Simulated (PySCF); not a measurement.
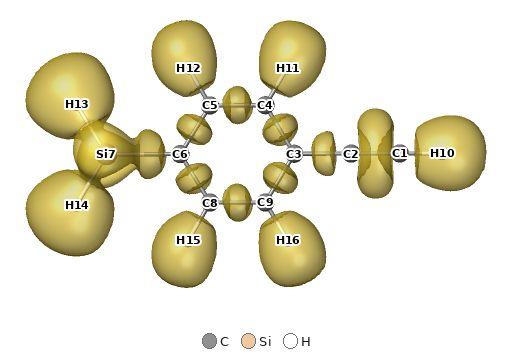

Figure 1: C8H7Si (SMILES C#Cc1ccc([SiH2])cc1) (doublet). Isosurface of the ELF at 0.75 (yellow), seen at a tilt. Core shells and regions of very low density are left out.

Geometry: GFN2-xTB.

Method: UKS B3LYP, pcH-1 on C H Si, non-relativistic, mean-field spin-orbit, GIAO in PySCF 2.14.0, density-fitted response routines.

```xyz
16

C    -3.9451    0.3688   -0.2384
C    -2.7502    0.2567   -0.1655
C    -1.3495    0.1262   -0.0816
C    -0.6669    0.5041    1.0826
C     0.6967    0.3767    1.1625
C     1.4510   -0.1336    0.0863
Si    3.2695   -0.3036    0.1953
C     0.7482   -0.5090   -1.0768
C    -0.6154   -0.3843   -1.1608
H    -4.9878    0.4631   -0.3002
H    -1.2302    0.8955    1.9182
H     1.2075    0.6720    2.0692
H     3.9748    0.0883    1.3984
H     4.0280   -0.8295   -0.9211
H     1.3001   -0.9041   -1.9191
H    -1.1383   -0.6783   -2.0603
```

**Identify the bonds, lone pairs and shells in this picture.**

The surface consists of eight regions between bonded C–C atoms (shared pairs), five regions around hydrogen nuclei and one joined region spread over several atoms (H, Si), in which their bonds and any lone pairs are merged.

Values along some short contacts:
C–C (1.20 Å): the ELF peaks at about 0.85 between the atoms: a short, multiple covalent bond. C–Si (1.83 Å): the ELF peaks at about 0.95 between the atoms (localised, covalent bonding).

Timing: the PySCF run behind this (16 atoms in its input) took 1.9 min of wall time on one thread of Arm Neoverse V1, with a peak memory of 1.1 GiB. The host was shared with other jobs.
